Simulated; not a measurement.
# Short-range order in amorphous GeSe₄

Amorphous GeSe₄ at 4.30 g/cm³. 80 atoms were held at 1500 K for 1.05 ps with the machine-learned potential MACE-MP-0b2 and cooled to 300 K within 4 ps, a quench that leaves the atoms little time to order. After that the atoms were relaxed with PBE+D3(BJ) in the fixed cell. The density is an input, not a result. g(r) compares the number of pairs at each distance with that of a uniform spread of atoms; distances are smeared by 0.09 Å.

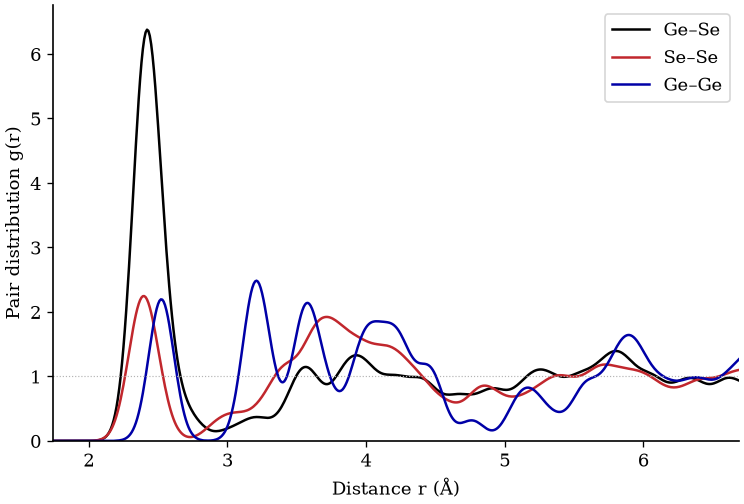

The Ge–Se bonds average 2.46 Å, with a spread of 0.09 Å. Any cutoff between 2.78 and 2.98 Å counts the same neighbours: 3.56 for each Ge atom on average. Beyond 6.7 Å, half the width of the box, the cell's own copies would show.

Unless a measurement is named, the values are calculated.

The run (relaxation of atoms, PBE+D3(BJ), GeSe4, 80 atoms, k-mesh 1×1×1, cutoff 420 eV) took 6.6 min on 8 threads of Arm Neoverse V1, shared host.
